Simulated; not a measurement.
**Collinear magnetic orders of free-standing square Fe monolayer, spacing 2.394 A**

Does free-standing square Fe monolayer, spacing 2.394 A prefer parallel or opposed moments?

Calculated with an electronic-structure code; LDA; plane-wave spin-polarised DFT, collinear, PAW, self-consistent single point; PAW set soft_1.

## (1) The starting structure

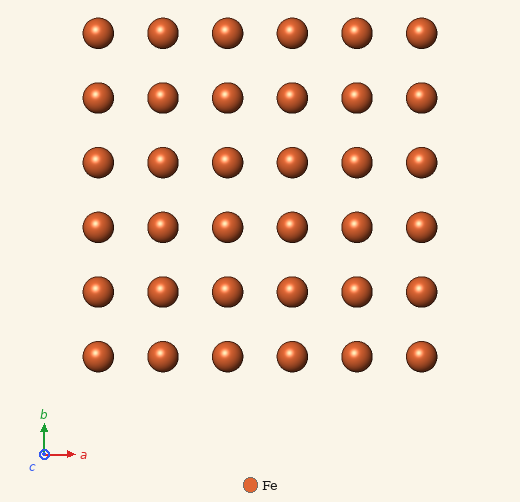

Start, viewed from above; iron orange. 5×5×1 cells are drawn. Some periodic images of atoms are drawn too.

The cell holds 1 atom: 1 Fe. Its edges and angles: a = 2.394 Å, b = 2.394 Å, c = 14.000 Å, α = 90.0°, β = 90.0°, γ = 90.0°. model lattice. Vacuum lies along c.

As a file:

```cif
data_structure
_symmetry_space_group_name_H-M 'P 1'
_symmetry_Int_Tables_number 1
_cell_length_a 2.3940
_cell_length_b 2.3940
_cell_length_c 14.0000
_cell_angle_alpha 90.000
_cell_angle_beta 90.000
_cell_angle_gamma 90.000
_cell_volume 80.24
loop_
_atom_site_label
_atom_site_type_symbol
_atom_site_fract_x
_atom_site_fract_y
_atom_site_fract_z
_atom_site_occupancy
Fe1 Fe 0.00000 0.00000 0.50000 1
```

## (2) Run 1 (ferro +)

The first start has every moment pointing the same way.

File input.yaml:

```yaml
crystal:
  lattice:
    - [2.394, 0.0, 0.0]
    - [0.0, 2.394, 0.0]
    - [0.0, 0.0, 14.0]
  atoms:
    - { symbol: Fe, position: [0.0, 0.0, 0.5], spin: 2.8 }
magnetization:
  spin_polarized: true
kpoints:
  mp_grid: { grid: [16, 16, 1] }
hamiltonian:
  xc: lda
  pseudopotentials: { kind: paw, paw: { folder: soft_1 }, xc_functional: pbe }
scf:
  occupations: { method: fermi_dirac, width: 0.15 }
  lower_state_search: "off"
checkpoint:
  write: ground.run
  compress: false
  write_wavefunctions: false
  write_every: 100000
```

Launch:

```
$ dft run input.yaml --threads 4 --pin off --max-ram 8192MiB --backend cpu --events-out ev --progress --plain --runs-dir out
```

Numbers of over 12 decimals in the logs are rounded to 6 here.

What it wrote:

```text
Engine: dft, aarch64-unknown-linux-gnu
Pseudopotentials: kind: paw
Pseudopotential: Fe, paw, valence charge 16, recommended cutoff 420 eV (normal), soft_1/Fe.paw
Functional definition: SPW92
  exchange = slater_x
  correlation = pw_c
Crystal: 1 atoms, lattice volume = 80.237 Å³
Basis set: ecut = 420 eV, 1535 PW (Γ)
Bands: 14, of which v1, the nominal top of the filled ones, is band 8 counted from 1 (7 counted from 0)
Symmetry: 16 space group operations
Space group: P4/mmm (ITA 123), of the structure as read, at distance tolerance 4.3e-5 Å
Magnetic group: BNS 123.339 (UNI 999), of the structure as read, at distance tolerance 4.3e-5 Å
k-points: 45 of 256
Non-local potential: Fe, projectors of the file, l = 0: 3, l = 1: 2, l = 2: 3, l = 3: 1
PAW form: soft (Blöchl's): semilocal exchange-correlation on the pseudo side does not see the compensation charge
PAW frozen core: Fe, regenerated for the run's functional, and the local potential with it (the file was generated under x = pbe(κ = 0.804, μ = 0.219515), c = pbe(β = 0.066725))
PAW one-centre angular grid: Fe, 590 points (default); XC on 64 Gauss nodes
Initial density: superposition of atomic densities (neutral atoms: chi_scale 0, normalization atom)
Starting moments: Σ|m| = 2.8 μB on 1 of 1 site
Initial wavefunctions: pseudopotential atomic-orbital guess
Functional: x = slater, c = lda
SCF iter   1: F=—  HF=-4418.029008 eV  |F-HF|=—  |Δ(HF+E_count)|=         —  Δρ=2.41e-2 (↑2.41e-2 ↓2.35e-2)  dr2=2.01e0  dr2_m=1.26e-1  M=2.876 μB ∫|m|=2.881 μB  β_m=1.00  ethr=3.10e-3  ⟨swp⟩=6.1  Hψ=7278  notcnv=0
preconditioner: auto → LDOS  [metal: Δε(μ)=0.057 eV  Ē_g=8.911 eV  σ=0.150 eV  W_gap=0.09  n_scr=8 (ndim 8)  ℏωp=11.7 eV  f_vac=0.679  D(μ)=1.61/eV (n_scr^D=8)]
spin=Collinear: LDOS preconditioning applied to the charge; magnetization (m = ρ↑ − ρ↓) channel mixes plain (no charge-response kernel on spin).
SCF iter   2: F=—  HF=-4417.770531 eV  |F-HF|=—  |Δ(HF+E_count)|=   2.58e-1  Δρ=1.17e-2 (↑1.17e-2 ↓8.03e-3)  dr2=7.35e-1  dr2_m=6.83e-3  M=2.879 μB ∫|m|=2.897 μB  β_m=1.00  ethr=3.10e-3  ⟨swp⟩=2.6  Hψ=2739  notcnv=0  defer=17
SCF iter   3: F=—  HF=-4417.579355 eV  |F-HF|=—  |Δ(HF+E_count)|=   1.91e-1  Δρ=4.58e-3 (↑3.37e-3 ↓4.58e-3)  dr2=7.13e-2  dr2_m=1.97e-3  M=2.837 μB ∫|m|=2.864 μB  β_m=1.00  ethr=3.10e-3  ⟨swp⟩=2.8  Hψ=2163  notcnv=0  defer=17
SCF iter   4: F=—  HF=-4417.582394 eV  |F-HF|=—  |Δ(HF+E_count)|=   3.04e-3  Δρ=2.75e-3 (↑2.75e-3 ↓2.48e-3)  dr2=1.52e-2  dr2_m=4.06e-4  M=2.833 μB ∫|m|=2.867 μB  β_m=1.00  ethr=4.46e-4  ⟨swp⟩=1.7  Hψ=2021  notcnv=0  defer=17
SCF iter   5: F=—  HF=-4417.587721 eV  |F-HF|=—  |Δ(HF+E_count)|=   5.33e-3  Δρ=1.48e-3 (↑1.48e-3 ↓1.30e-3)  dr2=5.71e-4  dr2_m=9.61e-4  M=2.853 μB ∫|m|=2.890 μB  β_m=1.00  ethr=9.51e-5  ⟨swp⟩=2.3  Hψ=1754  notcnv=0  defer=17
SCF iter   6: F=—  HF=-4417.590302 eV  |F-HF|=—  |Δ(HF+E_count)|=   2.58e-3  Δρ=5.70e-4 (↑5.70e-4 ↓5.33e-4)  dr2=2.35e-4  dr2_m=4.73e-5  M=2.857 μB ∫|m|=2.895 μB  β_m=1.00  ethr=3.57e-6  ⟨swp⟩=2.2  Hψ=1752  notcnv=0  defer=17
SCF iter   7: F=—  HF=-4417.593163 eV  |F-HF|=—  |Δ(HF+E_count)|=   2.86e-3  Δρ=1.36e-4 (↑1.36e-4 ↓1.24e-4)  dr2=5.95e-5  dr2_m=2.67e-6  M=2.856 μB ∫|m|=2.894 μB  β_m=0.30  ethr=1.47e-6  ⟨swp⟩=2.2  Hψ=2204  notcnv=0  defer=17
Mixer restart at iter 7: flushing history
spin-set hold released at iteration 7 (site moments contracting): the magnetisation degrees of freedom join the quasi-Newton model from the next iteration; the mixer history was flushed
SCF iter   8: F=—  HF=-4417.594826 eV  |F-HF|=—  |Δ(HF+E_count)|=   1.66e-3  Δρ=1.55e-4 (↑1.55e-4 ↓1.12e-4)  dr2=2.69e-5  dr2_m=1.08e-5  M=2.857 μB ∫|m|=2.896 μB  β_m=0.65  ethr=3.72e-7  ⟨swp⟩=1.8  Hψ=1519  notcnv=0  defer=16
SCF iter   9: F=—  HF=-4417.596510 eV  |F-HF|=—  |Δ(HF+E_count)|=   1.68e-3  Δρ=2.48e-4 (↑2.48e-4 ↓7.45e-5)  dr2=1.95e-5  dr2_m=1.77e-5  M=2.860 μB ∫|m|=2.901 μB  β_m=0.75  ethr=1.68e-7  ⟨swp⟩=2.0  Hψ=2042  notcnv=0  defer=16
SCF iter  10: F=—  HF=-4417.596516 eV  |F-HF|=—  |Δ(HF+E_count)|=   6.47e-6  Δρ=1.74e-4 (↑7.08e-5 ↓1.74e-4)  dr2=3.25e-5  dr2_m=2.35e-6  M=2.861 μB ∫|m|=2.902 μB  β_m=0.68  ethr=1.22e-7  ⟨swp⟩=2.0  Hψ=2045  notcnv=0  defer=15
SCF iter  11: F=—  HF=-4417.596511 eV  |F-HF|=—  |Δ(HF+E_count)|=   5.40e-6  Δρ=3.41e-5 (↑3.41e-5 ↓2.86e-5)  dr2=5.78e-8  dr2_m=6.94e-7  M=2.861 μB ∫|m|=2.902 μB  β_m=0.76  ethr=6.25e-10  ⟨swp⟩=2.1  Hψ=3988  notcnv=0
iter 12 did not close the SCF: its close was put off for the exchange–correlation potential of the local minority spin (scf_convergence_deferred on its scf_iter line)
SCF iter  12: F=-4417.596511 eV  HF=-4417.596511 eV  |F-HF|=1.49e-8  |Δ(HF+E_count)|=   2.49e-7  Δρ=5.65e-6 (↑2.62e-6 ↓5.65e-6)  dr2=1.12e-8  dr2_m=1.12e-8  M=2.861 μB ∫|m|=2.902 μB  β_m=0.88  ethr=3.61e-10  ⟨swp⟩=2.8  Hψ=2505  notcnv=0
iter 13 met the thresholds in force, and the SCF goes on: an eigenvalue changes by 6.93 meV, over its tolerance of 1.00 meV (output.eigenvalues, Limitations)
SCF iter  13: F=-4417.596511 eV  HF=-4417.596511 eV  |F-HF|=1.46e-9  |Δ(HF+E_count)|=   7.98e-9  Δρ=1.98e-6 (↑9.88e-7 ↓1.98e-6)  dr2=2.80e-9  dr2_m=9.11e-10  M=2.861 μB ∫|m|=2.902 μB  β_m=0.88  ethr=7.02e-11  ⟨swp⟩=1.0  Hψ=3577  notcnv=0
iter 14 met the thresholds in force, and the SCF goes on: an eigenvalue changes by 2.51 meV, over its tolerance of 1.00 meV (output.eigenvalues, Limitations)
SCF iter  14: F=-4417.596511 eV  HF=-4417.596511 eV  |F-HF|=1.86e-10  |Δ(HF+E_count)|=  5.39e-10  Δρ=3.44e-7 (↑3.44e-7 ↓2.50e-7)  dr2=2.71e-10  dr2_m=5.07e-12  M=2.861 μB ∫|m|=2.902 μB  β_m=1.00  ethr=1.75e-11  ⟨swp⟩=1.0  Hψ=3093  notcnv=0
Mixer restart at iter 14: flushing history
SCF iter  15: F=-4417.596511 eV  HF=-4417.596511 eV  |F-HF|=4.94e-9  |Δ(HF+E_count)|=  9.05e-10  Δρ=1.41e-6 (↑1.41e-6 ↓1.22e-6)  dr2=4.87e-9  dr2_m=1.03e-11  M=2.861 μB ∫|m|=2.902 μB  ethr=1.69e-12  ⟨swp⟩=1.0  Hψ=3745  notcnv=0
SCF 1 converged in 15 iterations: F = -4417.596511 eV  dr2 = 4.87e-9
  greatest PAW one-centre occupation: 1.002 electrons in one spin orbital (limit 2), on the Fe atom at site 0 (counted from 0), in its partial waves of l = 1
SCF converged after 15 iterations
an eigenvalue changed by more than its tolerance at an iteration that met the thresholds in force, so the SCF went on 2 times, its first undamped step at iteration 14: the last check found none over its tolerance
Magnetization: 2.8613 μB (9.4307 up, 6.5693 down)
Absolute magnetization: 2.9020 μB (∫|ρ↑−ρ↓|, with the PAW one-centre terms)
Spin contamination: 0.0413 ħ² per cell (⟨S²⟩ above its minimum at these occupations)
Per-site moments (μB) at R_I (Å): [(2.717847, 0.987525)]
Free energy (F): -4417.596511 eV
Harris-Foulkes:  -4417.596511 eV  (|F-HF|=4.94e-9)
Internal energy: -4417.466212 eV  (E = F + TS)
E sigma→0 (E₀):  -4417.531362 eV
Entropy (-TS):   -0.130299 eV (-130.299 meV/atom)
Fermi energy:    -1.485834 eV
--- Per-component energies (eV) ---
  E_band       = -524.695083
  E_kinetic    = 327.559889
  E_local      = -9968.456005  (includes V_loc(G=0)·N_el)
  E_nonlocal   = 299.749991
  E_hartree    = 4642.772570
  E_xc         = -106.185540
  E_vxc        = -137.014462  (∫ρ·V_xc dr)
  E_paw        = -1325.345401  (= ΣΔE_a)
  E_vpaw       = -332.072024  (= ΣTr[D̂ρ^β])
  E_aug_tail   = -0.000879  (compensation charges beyond the density's cutoff)
  E_ewald      = 1712.037627
  E_core_change = 0.401536  (= ΣΔE_core)
  E_smearing   = -0.130299  (= −TS)
  E_closure    = -0.000000  (closes the sum)
  Σ components = -4417.596511   (vs F -4417.596511, Δ=0.00e0)
```

Run time: 2.8 s. Hardware: 4 threads of Arm Neoverse V2, shared host; peak memory 0.34 GiB.

Site moment by atom:

| atom | site moment (μB) |
| --- | --- |
| Fe1 | 2.72 |

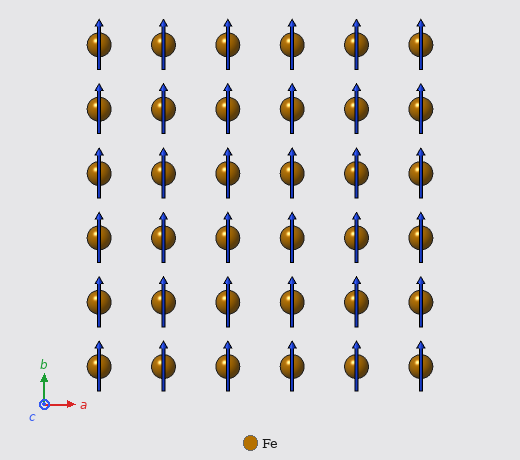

Site moment as arrows, the longest 2.72 μB. Up and down stand for the sign. Arrows give size and sign along the axis of quantisation, drawn up and down the page. 5×5×1 cells are drawn. Some periodic images of atoms are drawn too.

The run ends ferromagnetic, with moments up to 2.72 μB.

## (3) Run 2 (antiferro q=(1/2,1/2,0) +−)

Wavevectors q are in fractions of the reciprocal vectors of the first cell as typed.

Opposed moments come next; the k mesh has the same density, so that energies compare.

The cell is doubled to 2 atoms to hold this order.

input.yaml, the sections that differ from step 2:

```yaml
crystal:
  lattice:
    - [4.788, 0.0, 0.0]
    - [2.394, 2.394, 0.0]
    - [0.0, 0.0, 14.0]
  atoms:
    - { symbol: Fe, position: [0.0, 0.0, 0.5], spin: 2.8 }
    - { symbol: Fe, position: [0.5, 0.0, 0.5], spin: -2.8 }
kpoints:
  mp_grid: { grid: [8, 16, 1] }
# magnetization, hamiltonian, scf, checkpoint: as in step 2
```

What it wrote:

```text
band count auto-derived: 24 (N_el = 32.0; filled up to band 16; 23 by the electrons, moments and atoms)
[...]
Crystal: 2 atoms, lattice volume = 160.475 Å³
Basis set: ecut = 420 eV, 3155 PW (Γ)
Bands: 24, of which v1, the nominal top of the filled ones, is band 16 counted from 1 (15 counted from 0)
Symmetry: 16 space group operations
[...]
k-points: 25 of 128
[...]
Starting moments: Σ|m| = 5.6 μB on 2 of 2 sites
Starting magnetic order: antiferromagnet; a translation exchanges its spin sublattices: spin-degenerate at every k-point
[...]
SCF iter   1: F=—  HF=-8835.311010 eV  |F-HF|=—  |Δ(HF+E_count)|=         —  Δρ=2.58e-2 (↑2.58e-2 ↓2.58e-2)  dr2=3.24e0  dr2_m=5.36e-1  M=0.000 μB ∫|m|=5.028 μB  β_m=0.30  ethr=3.10e-3  ⟨swp⟩=6.9  Hψ=3041  notcnv=0
[...]
SCF iter  15: F=—  HF=-8834.685450 eV  |F-HF|=—  |Δ(HF+E_count)|=   5.03e-5  Δρ=4.50e-4 (↑4.50e-4 ↓4.50e-4)  dr2=1.01e-5  dr2_m=2.92e-4  M=0.000 μB ∫|m|=4.950 μB  β_m=0.30  ethr=2.59e-9  ⟨swp⟩=2.4  Hψ=1162  notcnv=0
[...]
spin-set hold released at iteration 15 (site moments' squared step at or under half its running peak, from the soft ceiling on): the magnetisation degrees of freedom join the quasi-Newton model from the next iteration; the mixer history was flushed
SCF iter  16: F=—  HF=-8834.685491 eV  |F-HF|=—  |Δ(HF+E_count)|=   4.05e-5  Δρ=3.95e-4 (↑3.95e-4 ↓3.95e-4)  dr2=8.33e-6  dr2_m=2.26e-4  M=0.000 μB ∫|m|=4.947 μB  β_m=0.38  ethr=2.59e-9  ⟨swp⟩=2.0  Hψ=1022  notcnv=0
[...]
SCF iter  23: F=-8834.685594 eV  HF=-8834.685594 eV  |F-HF|=3.70e-9  |Δ(HF+E_count)|=   5.08e-9  Δρ=8.14e-7 (↑8.14e-7 ↓8.14e-7)  dr2=3.71e-9  dr2_m=4.92e-12  M=0.000 μB ∫|m|=4.926 μB  ethr=1.00e-12  ⟨swp⟩=1.2  Hψ=1775  notcnv=0
SCF 1 converged in 23 iterations: F = -8834.685594 eV  dr2 = 3.71e-9
[...]
SCF converged after 23 iterations
[...]
Magnetization: 0.0000 μB (16.0000 up, 16.0000 down)
Absolute magnetization: 4.9259 μB (∫|ρ↑−ρ↓|, with the PAW one-centre terms)
[...]
Per-site moments (μB) at R_I (Å): [(2.235048, 0.987525), (-2.235048, 0.987525)]
Free energy (F): -8834.685594 eV
[...]
Internal energy: -8834.176767 eV  (E = F + TS)
E sigma→0 (E₀):  -8834.431180 eV
Entropy (-TS):   -0.508828 eV (-254.414 meV/atom)
Fermi energy:    -1.529293 eV
[...]
```

The job ended after 3.6 s (4 threads; peak memory 0.48 GiB).

Site moment by atom:

| atom | site moment (μB) |
| --- | --- |
| Fe1 | 2.24 |
| Fe2 | -2.24 |

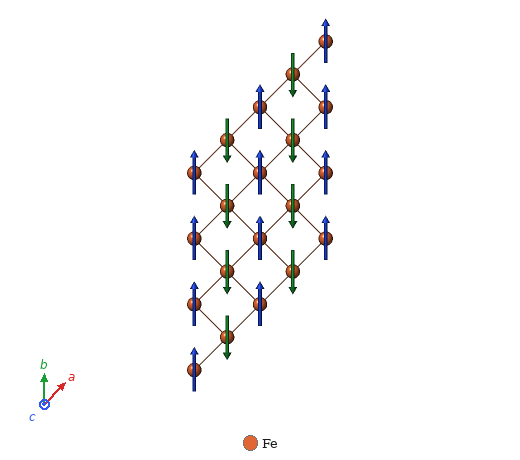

Site moment as arrows, the longest 2.24 μB. Up and down stand for the sign. Arrows give size and sign along the axis of quantisation, drawn up and down the page. The two directions have two colours. 2×3×1 cells are drawn. Some periodic images of atoms are drawn too.

The run ends antiferromagnetic, with moments up to 2.24 μB, 254 meV an atom above the first run in free energy.

## (4) Run 3 (antiferro q=(0,1/2,0) +−)

A self-consistent run from these starting moments shows which magnetic state they lead to.

This order needs a doubled cell of 2 atoms.

This run holds the same structure in another cell (a 4.788 → 2.394 Å, b 3.386 → 4.788 Å, γ 45.0 → 90.0°).

input.yaml, the sections that differ from step 3:

```yaml
crystal:
  lattice:
    - [2.394, 0.0, 0.0]
    - [0.0, 4.788, 0.0]
    - [0.0, 0.0, 14.0]
  atoms:
    - { symbol: Fe, position: [0.0, 0.0, 0.5], spin: 2.8 }
    - { symbol: Fe, position: [0.0, 0.5, 0.5], spin: -2.8 }
kpoints:
  mp_grid: { grid: [16, 8, 1] }
# magnetization, hamiltonian, scf, checkpoint: as in step 3
```

What it wrote:

```text
[...]
Crystal: 2 atoms, lattice volume = 160.475 Å³
Basis set: ecut = 420 eV, 3091 PW (Γ)
Bands: 24, of which v1, the nominal top of the filled ones, is band 16 counted from 1 (15 counted from 0)
Symmetry: 8 space group operations
[...]
k-points: 45 of 128
[...]
Starting moments: Σ|m| = 5.6 μB on 2 of 2 sites
[...]
Magnetization: 0.0000 μB (16.0000 up, 16.0000 down)
Absolute magnetization: 5.3581 μB (∫|ρ↑−ρ↓|, with the PAW one-centre terms)
[...]
Per-site moments (μB) at R_I (Å): [(2.448404, 0.987525), (-2.448404, 0.987525)]
Free energy (F): -8834.947363 eV
[...]
Internal energy: -8834.573749 eV  (E = F + TS)
E sigma→0 (E₀):  -8834.760556 eV
Entropy (-TS):   -0.373614 eV (-186.807 meV/atom)
Fermi energy:    -1.434189 eV
[...]
[key lines of the parts left out:]
SCF converged after 15 iterations
```

Elapsed: 4.9 s, on 4 threads; peak memory 0.53 GiB; 17 s of CPU time.

Site moment by atom:

| atom | site moment (μB) |
| --- | --- |
| Fe1 | 2.45 |
| Fe2 | -2.45 |

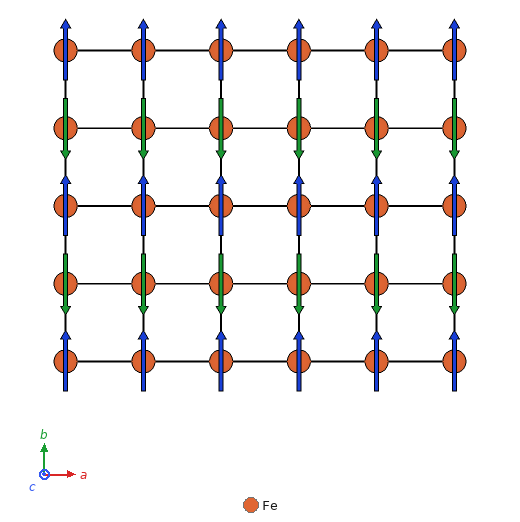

Site moment as arrows, the longest 2.45 μB. Up and down stand for the sign. Arrows give size and sign along the axis of quantisation, drawn up and down the page. The two directions have two colours. 5×2×1 cells are drawn. Some periodic images of atoms are drawn too.

The run ends antiferromagnetic, with moments up to 2.45 μB, 123 meV an atom above the first run in free energy.

## (5) Energies of the orders

Lowest of the starts tried; no proof of the ground state. Ranking, by row:

| typed order | final state | order kept | energy over the lowest (meV an atom) | energy (meV a magnetic atom) | largest moment (μB) | net moment (μB a cell) | atoms |
| --- | --- | --- | --- | --- | --- | --- | --- |
| ferro + | ferromagnetic | yes | 0 | 0 | 2.718 | 2.861 | 1 |
| antiferro q=(0,1/2,0) +- | antiferromagnetic | yes | 122.8 | 122.8 | 2.448 | 0 | 2 |
| antiferro q=(1/2,1/2,0) +- | antiferromagnetic | yes | 253.7 | 253.7 | 2.235 | 0 | 2 |

## (6) Check by the couplings

Couplings from a run on the lowest state (constrained moments), the nearest shells, then any above a tenth of the largest J:

| pair | distance (Å) | mean J (meV) | range within the shell (meV) |
| --- | --- | --- | --- |
| Fe–Fe | 2.39 | 30.4 | 0 |
| Fe–Fe | 3.39 | -5.01 | 0 |
| Fe–Fe | 4.79 | -8.38 | 0 |

With E = −Σ J e·e over ordered pairs, summed pair by pair out to 5.35 Å, the orders cost (meV a magnetic atom):

| typed order | self-consistent | from the couplings |
| --- | --- | --- |
| ferro + | 0.0 | 0.0 |
| antiferro q=(0,1/2,0) +- | 122.8 | 81.3 |
| antiferro q=(1/2,1/2,0) +- | 253.7 | 242.9 |

## (7) Results

```json
{
  "lowest state found": "ferromagnetic (typed ferro +)",
  "largest site moment in that state": "2.72 μB",
  "net moment a cell in that state": "2.86 μB",
  "next state": "antiferromagnetic, 123 meV a magnetic atom higher"
}
```

Of the runs that finished, the ferromagnetic state from the start «ferro +» lies lowest, with moments up to 2.72 μB, 123 meV a magnetic atom below the next, an antiferromagnetic state. The couplings rank the orders as the self-consistent runs do; the largest miss is 41.5 meV, on an order at 123 meV. These are free energies at a smearing of 0.15 eV; extrapolated to zero width the step to the next state is 151 meV a magnetic atom.

What this leaves open: Only free energies at a smearing of 0.15 eV are compared; with states at the Fermi level the differences shift at zero width. Only 3 distinct end states were reached, which is no proof of the ground state: further patterns and wavevectors are not in the ranking. The program's own search for lower states was off in the run that this rests on.

[Logs and program files are shortened in this print: banners, set-up blocks, solver, clock and traceback lines can be left out without a mark of their own.]

[Logs are printed without paths, hosts, clocks, repeated set-up lines and the standing remarks that a program may print on its own settings, such as how far it seeks lower states.]

[Hosts, paths, dates, database ids (printed as entryN), source tags and the programs' standing remarks are cut or masked in the printed files.]

[Where a cell is said to come from a database of computed structures, the database is the Materials Project.]
